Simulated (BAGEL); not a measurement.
# B3LYP/cc-pVTZ (density fitting with cc-pvqz-jkfit) run of SiHCl (SMILES [SiH]Cl)

What is the energy change on altering one bond length of SiHCl at B3LYP/cc-pVTZ (density fitting with cc-pvqz-jkfit)? 

Program for the calculation: BAGEL 1.2.2.

2 further runs of the same task are left out: 2 set aside as unsound or not needed.

### 1 The structure to begin with

SiHCl: 3 atoms, total charge 0, spin state singlet. As SMILES, `[SiH]Cl`. The shape is that of a PBE0-D4/def2-TZVP optimisation.

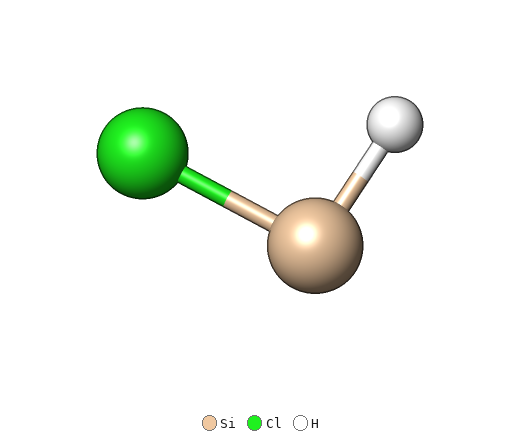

Viewed from a chosen angle; silicon light orange, chlorine green, hydrogen white.

### 2 A single-point energy at B3LYP/cc-pVTZ (density fitting with cc-pvqz-jkfit)

Contents of input.json:

```json
{ "bagel": [

{
  "title": "molecule",
  "basis": "cc-pvtz.json",
  "df_basis": "cc-pvqz-jkfit",
  "angstrom": true,
  "geometry": [
    { "atom": "Si", "xyz": [   -0.548300,    0.570970,   -0.233910 ] },
    { "atom": "Cl", "xyz": [    1.275420,    0.352820,    0.736230 ] },
    { "atom": "H", "xyz": [   -0.727130,   -0.923790,   -0.502320 ] }
  ]
},
{
  "title": "ks",
  "xc_func": "b3lyp"
},
{
  "title": "print",
  "file": "orbitals.molden",
  "orbitals": true
}

]}
```

The basis set cc-pVTZ is read from a file made from the Basis Set Exchange's data (not shown).

Run with:

```bash
$ BAGEL_NUM_THREADS=1 BAGEL input.json > input.out
```

The log of the run:

```text
* using 1 threads per process

  ===============================================================
  ===============================================================

  *** Geometry ***

  { "atom" : "Si", "xyz" : [     -1.036137,      1.078977,     -0.442026 ] },
  { "atom" : "Cl", "xyz" : [      2.410194,      0.666733,      1.391273 ] },
  { "atom" : "H", "xyz" : [     -1.374077,     -1.745710,     -0.949247 ] },

  Number of auxiliary basis functions:      347

  Since a DF basis is specified, we compute 2- and 3-index integrals:
    o Being stored without compression. Storage requirement is 0.019 GB

  Number of basis functions:       82
  Number of electrons      :       32

    * METHOD: MOLECULE                             0.16

  *** Kohn-Sham DFT ***

    * Removing 3527 points whose weight is below 1.00e-10
    * Grid points: 41191

  === Nuclear Repulsion ===
    68.8355159980

       - DIIS with orbital gradients will be used.

  === KS iteration (b3lyp / cc-pvtz.json) ===
      0       -718.93576097          0.11838386           0.19
      1       -730.51434772          0.16622993           0.18
      2       -733.81637752          0.11176712           0.16
      3       -743.01574633          0.09519666           0.22
      4       -750.08649563          0.02222039           0.14
      5       -750.25677817          0.01621379           0.14
      6       -750.33426895          0.00604931           0.17
      7       -750.34255836          0.00448487           0.13
      8       -750.34957270          0.00119078           0.15
      9       -750.35023438          0.00005961           0.15
     10       -750.35023585          0.00001887           0.16
     11       -750.35023596          0.00000287           0.13
     12       -750.35023596          0.00000098           0.12
     13       -750.35023596          0.00000021           0.14
     14       -750.35023596          0.00000008           0.14
     15       -750.35023596          0.00000003           0.14
     16       -750.35023596          0.00000001           0.14
     17       -750.35023596          0.00000000           0.14
    * SCF iteration converged.

    * Permanent dipole moment:
           (    0.347366,     0.030731,     0.193040) a.u.

    * METHOD: KS                                   3.05

    * METHOD: PRINT                                0.01

  ===============================================================
```

Wall time 5.4 s (1 thread of Intel Xeon 6975P-C (Granite Rapids), shared host); peak memory 0.18 GiB.

### 3 The distorted shape, same level

Contents of dft.json:

```json
{ "bagel" : [

{
  "title" : "molecule",
  "basis" : "cc-pvtz.json",
  "df_basis" : "cc-pvqz-jkfit",
  "angstrom" : true,
  "geometry" : [
    { "atom" : "Si", "xyz" : [      -1.095375,       0.636410,      -0.524930 ] },
    { "atom" : "Cl", "xyz" : [       1.275420,       0.352820,       0.736230 ] },
    { "atom" : "H", "xyz" : [      -1.274205,      -0.858350,      -0.793340 ] }
  ]
},

{ "title" : "ks", "xc_func" : "b3lyp" },

{ "title" : "print", "file" : "orbitals.molden", "orbitals" : true }

]}
```

The basis set cc-pVTZ is read from a file made from the Basis Set Exchange's data (not shown).

Run with:

```bash
$ BAGEL_NUM_THREADS=1 BAGEL dft.json > dft.out
```

The log of the run:

```text
* using 1 threads per process

  ===============================================================
  ===============================================================

  *** Geometry ***

  { "atom" : "Si", "xyz" : [     -2.069959,      1.202641,     -0.991974 ] },
  { "atom" : "Cl", "xyz" : [      2.410194,      0.666733,      1.391273 ] },
  { "atom" : "H", "xyz" : [     -2.407898,     -1.622046,     -1.499195 ] },

  Number of auxiliary basis functions:      347

  Since a DF basis is specified, we compute 2- and 3-index integrals:
    o Being stored without compression. Storage requirement is 0.019 GB

  Number of basis functions:       82
  Number of electrons      :       32

    * METHOD: MOLECULE                             0.16

  *** Kohn-Sham DFT ***

    * Removing 3048 points whose weight is below 1.00e-10
    * Grid points: 41670

  === Nuclear Repulsion ===
    54.2877100931

       - DIIS with orbital gradients will be used.

  === KS iteration (b3lyp / cc-pvtz.json) ===
      0       -710.28363128          0.11944841           0.20
      1       -615.47495068          0.21133907           0.16
      2       -578.31605226          0.12081534           0.13
      3       -711.02867393          0.10546546           0.12
      4       -734.68851723          0.09123986           0.26
      5       -740.56040017          0.08874222           0.16
      6       -739.30826312          0.08923794           0.17
      7       -739.63577677          0.08766609           0.16
      8       -652.03093406          0.19371662           0.16
      9       -742.10068975          0.09779221           0.16
     10       -750.05179843          0.01946638           0.21
     11       -750.20737284          0.01194353           0.18
     12       -750.26038464          0.00873609           0.16
     13       -750.29455750          0.00519399           0.15
     14       -750.30604153          0.00088755           0.13
     15       -750.30646510          0.00010639           0.12
     16       -750.30646810          0.00004869           0.15
     17       -750.30646917          0.00000362           0.15
     18       -750.30646918          0.00000108           0.15
     19       -750.30646918          0.00000035           0.18
     20       -750.30646918          0.00000014           0.15
     21       -750.30646918          0.00000012           0.13
     22       -750.30646918          0.00000001           0.14
     23       -750.30646918          0.00000001           0.14
    * SCF iteration converged.

    * Permanent dipole moment:
           (    1.556757,    -0.082301,     0.839995) a.u.

    * METHOD: KS                                   4.11

    * METHOD: PRINT                                0.02

  ===============================================================
```

Run time: 6.6 s. Hardware: 1 thread of Intel Xeon 6975P-C (Granite Rapids), shared host; peak memory 0.19 GiB.

### 4 Results

At B3LYP/cc-pVTZ (density fitting with cc-pvqz-jkfit):

| quantity | value |
| --- | --- |
| first shape: total energy | -750.35024 Eh |
| first shape: dipole moment | 1.01 D |
| first shape: HOMO energy | -6.82 eV |
| first shape: LUMO energy | -3.15 eV |
| first shape: HOMO–LUMO gap | 3.67 eV |
| distorted shape: total energy | -750.30647 Eh |
| distorted shape: dipole moment | 4.50 D |
| distorted shape: HOMO energy | -7.50 eV |
| distorted shape: LUMO energy | -4.22 eV |
| distorted shape: HOMO–LUMO gap | 3.29 eV |
| energy change with the Si1–Cl2 bond stretched from 2.077 to 2.700 Å | 1.191 eV |

**Reading.** With the Si1–Cl2 bond stretched from 2.077 to 2.700 Å the energy rises by 1.19 eV (27 kcal/mol). The first shape isn't relaxed at this level, so the change isn't measured from a minimum.
